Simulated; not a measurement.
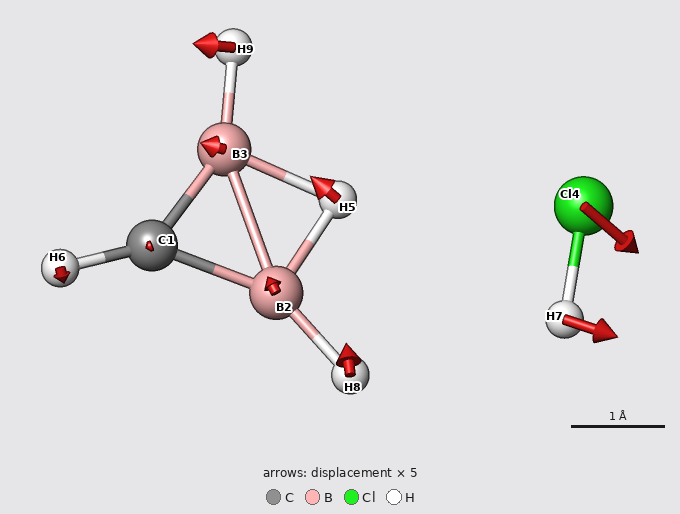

This is a relaxation of CH$_{5}$B$_{2}$Cl. The starting structure is drawn; red arrows show the displacements, magnified 5 times. The two geometries are superimposed by the best rigid fit.

A ball-and-stick model, seen at a tilt.



Theory: RKS PBE0-D4/def2-TZVP.

Input file:
```yaml
crystal:
  periodic: [false, false, false]
  atoms:
    - {symbol: C, position_ang: [-0.863766, -0.655997, 1.417494]}
    - {symbol: B, position_ang: [-0.535529, -0.638521, 0.005787]}
    - {symbol: B, position_ang: [0.136885, 0.376643, 1.221190]}
    - {symbol: Cl, position_ang: [1.540582, 1.283271, -2.495294]}
    - {symbol: H, position_ang: [0.391975, 0.332324, -0.105468]}
    - {symbol: H, position_ang: [-1.484191, -1.143928, 2.170172]}
    - {symbol: H, position_ang: [0.632848, 0.462307, -2.924616]}
    - {symbol: H, position_ang: [-0.693392, -1.074023, -1.109346]}
    - {symbol: H, position_ang: [0.849659, 1.249681, 1.649426]}
basis:
  gaussian: {orbitals: def2-TZVP}
hamiltonian: {xc: pbe0, dispersion: d4}
relax: {f_tol: 0.005, max_steps: 200}
```

Run as
```bash
dft run in.yaml --threads 2 --pin off --events-out ev --progress --plain --max-ram 4352MiB
```

**Describe the change and its energy.**

The atom that moves furthest after the best rigid fit is Cl4 (0.18 Å). Largest moves by element: Cl 0.18 Å, H 0.13 Å, B 0.06 Å, C 0.02 Å. Among the contacts that change: B2–H8 1.208 → 1.187 Å, B2–H5 1.347 → 1.328 Å, B2–B3 1.720 → 1.702 Å, C1–H6 1.091 → 1.073 Å. The energy falls by 4.08 kJ/mol in 9 accepted moves (10 points after the start). The largest force component goes from 0.45 to 0.0028 eV/Å. The line search rejected the trial step at point 2 of the run, counted from 0.

Limits of the set-up: the start holds two separate molecules, 2.7 Å apart at their closest, whose relative position is a soft coordinate.

Timing: the PBE0-D4/def2-TZVP run behind this (9 atoms in its input) took 34 s on 2 threads of Arm Neoverse V1. The host was shared, so the time is rough. The program was a development build.
